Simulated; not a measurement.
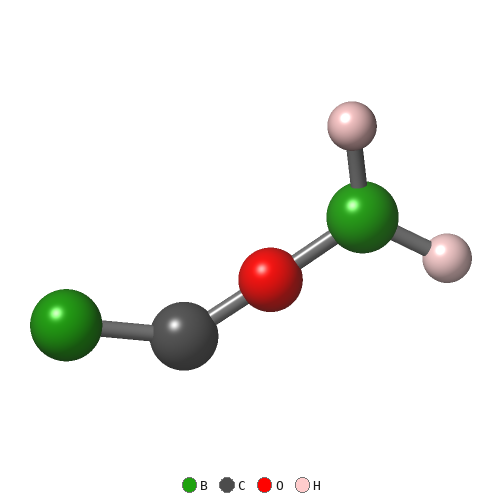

Rendered structure (ball-and-stick style). Every bond is drawn as one stick, whatever its order.

The computed structure is the end point of a PBE-D4/def2-SVP optimisation. No frequency run is at hand to confirm it as a minimum.

Count the atoms of each element.

Answer. CH2B2O, 6 atoms: 1 carbon, 2 hydrogen, 2 boron and 1 oxygen.

How many sets of symmetry-equivalent atoms are there?

Answer. 6: 1 B, 1 C, 1 O, 1 B, 1 H, 1 H.

Timing: the run behind this (6 atoms in its input) took 9 s of wall time on 2 threads of Intel Xeon Platinum 8259CL. The host was shared with other jobs. The program was a development build.
